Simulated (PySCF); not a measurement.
## Two runs on C8H6BMnO5

System: C8H6BMnO5.
Method of run A: TDDFT CAM-B3LYP/def2-SVPD, vertical, IEF-PCM acetonitrile (non-equilibrium linear response), core orbitals frozen in the response (PySCF 2.14.0).

The geometry comes from this level: PBE0-D3(BJ)/def2-SVP. Text and figures count atoms from 1; the logs count them from 0 in places.

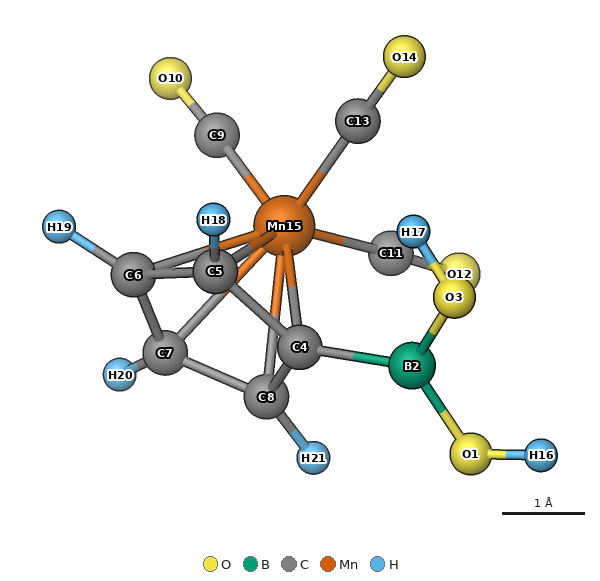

The structure as given in the input (ball-and-stick view, seen at a tilt; atoms are numbered from 1 in the order of the input). Sticks mark near contacts. Bond lengths as drawn: B–C 1.56 Å, B–O 1.36 Å, C–C 1.41 to 1.44 Å, C–H 1.09 Å, C–Mn 1.77 to 2.14 Å, C–O 1.15 Å and H–O 0.96 Å.

## The input, run A
```
{"job": {"kind": "uv", "xc": "CAM-B3LYP", "basis": "def2-SVPD", "nstates": 12, "ntriplets": 4, "solvent": "acetonitrile"}, "charge": 0, "multiplicity": 1}
O      1.858172     2.385801    -1.813315
B      1.128654     2.316639    -0.670204
O      0.281750     3.342572    -0.369825
C      1.293162     1.040831     0.216000
C      0.806558     0.801896     1.547023
C      1.059418    -0.543404     1.899071
C      1.710704    -1.171930     0.792215
C      1.849787    -0.199402    -0.226175
C     -1.123488    -1.893620     0.747709
O     -1.671990    -2.824321     1.135588
C     -0.483261    -0.848410    -1.526365
O     -0.613638    -1.091947    -2.639253
C     -1.629727     0.611777     0.282365
O     -2.489496     1.370424     0.371502
Mn    -0.220300    -0.462236     0.195468
H      1.640130     3.173778    -2.323604
H     -0.289842     3.178733     0.385004
H      0.324218     1.533778     2.195749
H      0.810401    -1.014478     2.848749
H      2.039038    -2.208659     0.744409
H      2.295619    -0.358474    -1.207381
```

The first line tells a small driver script what to run in PySCF; the rest is the geometry in Å.

Hardware: 8 threads of AMD EPYC (Zen 3), 64 GiB of memory available, shared host.

## Output (run A)
```
coarse grid: 94808 points
cycle   1  E = -1851.4175142040  dE =  9.442e+00  |g| = 5.492e+00  |ddm| = 2.245e+01
cycle   2  E = -1797.9741814500  dE =  5.344e+01  |g| = 1.478e+01  |ddm| = 6.884e+02
cycle   3  E = -1846.5209317150  dE = -4.855e+01  |g| = 7.622e+00  |ddm| = 6.594e+02
cycle   4  E = -1858.8447780332  dE = -1.232e+01  |g| = 2.365e+00  |ddm| = 4.590e+01
cycle   5  E = -1858.1053163848  dE =  7.395e-01  |g| = 3.458e+00  |ddm| = 5.451e+00
cycle   6  E = -1858.5136284629  dE = -4.083e-01  |g| = 3.024e+00  |ddm| = 8.577e-01
cycle   7  E = -1859.0782105232  dE = -5.646e-01  |g| = 2.213e+00  |ddm| = 1.604e+00
cycle   8  E = -1859.6613499877  dE = -5.831e-01  |g| = 8.110e-01  |ddm| = 2.445e+00
cycle   9  E = -1859.7540808498  dE = -9.273e-02  |g| = 2.660e-01  |ddm| = 1.487e+00
cycle  10  E = -1859.7607097677  dE = -6.629e-03  |g| = 1.885e-01  |ddm| = 6.866e-01
cycle  11  E = -1859.7660992124  dE = -5.389e-03  |g| = 2.024e-02  |ddm| = 3.241e-01
cycle  12  E = -1859.7661973402  dE = -9.813e-05  |g| = 9.436e-03  |ddm| = 4.336e-02
cycle  13  E = -1859.7662255857  dE = -2.825e-05  |g| = 3.626e-03  |ddm| = 2.365e-02
cycle  14  E = -1859.7662367159  dE = -1.113e-05  |g| = 2.429e-03  |ddm| = 3.001e-02
cycle  15  E = -1859.7662386279  dE = -1.912e-06  |g| = 1.103e-03  |ddm| = 9.871e-03
final grid: 202400 points
cycle  16  E = -1859.7663276687  dE =  2.590e-06  |g| = 4.668e-03  |ddm| = 2.673e-02
cycle  17  E = -1859.7662509906  dE =  7.668e-05  |g| = 2.379e-02  |ddm| = 4.022e-02
cycle  18  E = -1859.7663308170  dE = -7.983e-05  |g| = 5.280e-04  |ddm| = 3.387e-02
cycle  19  E = -1859.7663308770  dE = -6.005e-08  |g| = 1.173e-04  |ddm| = 1.320e-03
cycle  20  E = -1859.7663308894  dE = -1.242e-08  |g| = 8.502e-05  |ddm| = 4.870e-04
cycle  21  E = -1859.7663308970  dE = -7.555e-09  |g| = 2.554e-05  |ddm| = 5.063e-04
cycle  22  E = -1859.7663308975  dE = -5.198e-10  |g| = 1.309e-05  |ddm| = 1.384e-04
converged SCF energy = -1859.7663308975

Static polarisability (au): isotropic 196.277, principal 187.438 195.178 206.215

Singlet excitations
state   eV       nm        f      main configurations
  1   3.7732    328.6   0.00011   H->L 0.18, H-1->L 0.17, H->L+1 0.13
  2   3.9069    317.3   0.00473   H-2->L 0.22, H-1->L 0.18, H->L 0.12
  3   3.9430    314.4   0.01409   H-1->L+1 0.28, H->L+1 0.14, H-2->L 0.10
  4   3.9713    312.2   0.00260   H-2->L+1 0.32, H->L+1 0.15, H-2->L+12 0.12
  5   4.3793    283.1   0.00010   H-2->L 0.23, H->L+1 0.21, H-1->L 0.16
  6   4.4123    281.0   0.00024   H-2->L+1 0.30, H-1->L+1 0.21, H->L 0.12
  7   4.6894    264.4   0.00117   H-1->L+3 0.57
  8   4.7072    263.4   0.00285   H->L+3 0.56
  9   4.9855    248.7   0.00047   H->L+7 0.33, H-1->L+6 0.24, H-1->L+7 0.13
 10   5.1348    241.5   0.02273   H->L+6 0.27, H-1->L+7 0.26
 11   5.1422    241.1   0.01899   H-1->L+6 0.34, H->L+7 0.24
 12   5.4352    228.1   0.00022   H->L+9 0.13, H-1->L+5 0.11

Triplet excitations (Tamm-Dancoff, eV): 3.3284 3.3480 3.3927 3.4493
```

Run B used a changed input.

## The two runs side by side

| quantity | run A | run B |
| --- | --- | --- |
| outcome | converged | converged |
| total energy (hartree) | −1859.766331 | −1859.014355 |
| HOMO (eV) | −8.17 | −6.94 |
| LUMO (eV) | 0.42 | −0.70 |
| dipole moment (D) | 3.59 | 3.85 |
| lowest excitation (eV) | 3.77 | 3.80 |
| SCF iterations | 22 | 22 |
| strongest computed line (eV) | 5.13 | 5.09 |
| basis functions | 377 | 377 |
| wall time (shared host) | 5.4 min | 4.3 min |

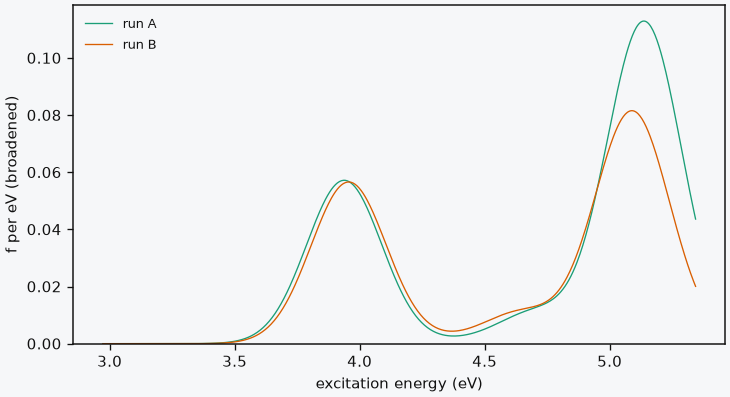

Absorption of the two runs from their computed states, each broadened by a Gaussian of 0.35 eV full width; the range ends where the shorter list of states ends.

What was changed in the input?

The change (lines with − go, lines with + come):
```diff
-"xc": "CAM-B3LYP"
+"xc": "PBE0"
```

The total energies belong to different methods, so their difference says nothing on which is more stable or more accurate. The HOMO goes from −8.17 to −6.94 eV. The LUMO goes from 0.42 to −0.70 eV. The dipole moment goes from 3.59 to 3.85 D. The strongest computed line goes from 5.13 to 5.09 eV. The functional changes from CAM-B3LYP to PBE0. The number of SCF iterations is the same.

## Output (run B)
```
coarse grid: 94808 points
cycle   1  E = -1850.4140978630  dE =  9.621e+00  |g| = 5.456e+00  |ddm| = 2.348e+01
cycle   2  E = -1780.5007332055  dE =  6.991e+01  |g| = 1.648e+01  |ddm| = 8.371e+02
cycle   3  E = -1843.2968043732  dE = -6.280e+01  |g| = 7.884e+00  |ddm| = 7.885e+02
cycle   4  E = -1857.5510056295  dE = -1.425e+01  |g| = 2.974e+00  |ddm| = 7.113e+01
cycle   5  E = -1856.2792851070  dE =  1.272e+00  |g| = 4.314e+00  |ddm| = 6.105e+00
cycle   6  E = -1856.6363481750  dE = -3.571e-01  |g| = 4.061e+00  |ddm| = 6.701e-01
cycle   7  E = -1856.7140343093  dE = -7.769e-02  |g| = 3.992e+00  |ddm| = 2.364e-01
cycle   8  E = -1857.5111238712  dE = -7.971e-01  |g| = 3.215e+00  |ddm| = 2.410e+00
cycle   9  E = -1858.6567269505  dE = -1.146e+00  |g| = 1.542e+00  |ddm| = 2.965e+00
cycle  10  E = -1858.4077946753  dE =  2.489e-01  |g| = 1.951e+00  |ddm| = 3.749e+00
cycle  11  E = -1858.9957453789  dE = -5.880e-01  |g| = 3.620e-01  |ddm| = 2.776e+00
cycle  12  E = -1859.0114820888  dE = -1.574e-02  |g| = 1.292e-01  |ddm| = 4.514e-01
cycle  13  E = -1859.0141036696  dE = -2.622e-03  |g| = 2.306e-02  |ddm| = 2.015e-01
cycle  14  E = -1859.0141930053  dE = -8.934e-05  |g| = 9.820e-03  |ddm| = 4.442e-02
cycle  15  E = -1859.0142087788  dE = -1.577e-05  |g| = 1.930e-03  |ddm| = 1.645e-02
cycle  16  E = -1859.0142095673  dE = -7.884e-07  |g| = 1.310e-03  |ddm| = 7.433e-03
final grid: 202400 points
cycle  17  E = -1859.0143456200  dE =  8.192e-06  |g| = 7.900e-03  |ddm| = 3.996e-02
cycle  18  E = -1859.0139285866  dE =  4.170e-04  |g| = 5.464e-02  |ddm| = 7.241e-02
cycle  19  E = -1859.0143543545  dE = -4.258e-04  |g| = 9.589e-04  |ddm| = 6.362e-02
cycle  20  E = -1859.0143545523  dE = -1.978e-07  |g| = 1.155e-04  |ddm| = 2.527e-03
cycle  21  E = -1859.0143545547  dE = -2.401e-09  |g| = 5.098e-05  |ddm| = 2.870e-04
cycle  22  E = -1859.0143545553  dE = -6.225e-10  |g| = 2.719e-05  |ddm| = 2.080e-04
converged SCF energy = -1859.0143545553

Static polarisability (au): isotropic 197.706, principal 188.371 196.172 208.573

Singlet excitations
state   eV       nm        f      main configurations
  1   3.7987    326.4   0.00016   H->L 0.44, H-1->L+1 0.18
  2   3.9100    317.1   0.00285   H-2->L 0.33, H-1->L 0.30
  3   3.9601    313.1   0.01515   H->L+1 0.32, H-1->L 0.14, H-1->L+1 0.14
  4   3.9810    311.4   0.00317   H-2->L+1 0.34, H-1->L+1 0.17, H->L+1 0.09
  5   4.3445    285.4   0.00010   H-2->L 0.29, H->L+1 0.27, H-1->L 0.21
  6   4.3802    283.1   0.00036   H-2->L+1 0.35, H-1->L+1 0.27, H->L 0.16
  7   4.6343    267.5   0.00079   H->L+2 0.62, H-1->L+2 0.19
  8   4.6493    266.7   0.00315   H-1->L+2 0.60, H->L+2 0.19
  9   4.8786    254.1   0.00033   H->L+5 0.46, H-1->L+4 0.23
 10   5.0892    243.6   0.01774   H-1->L+5 0.25, H->L+4 0.18, H-1->L+4 0.10
 11   5.0899    243.6   0.01236   H-1->L+4 0.25, H->L+5 0.17, H-1->L+6 0.11
 12   5.3437    232.0   0.00050   H->L+8 0.19, H-1->L+7 0.17, H-1->L+4 0.09

Triplet excitations (Tamm-Dancoff, eV): 3.2914 3.3135 3.3521 3.4204
```
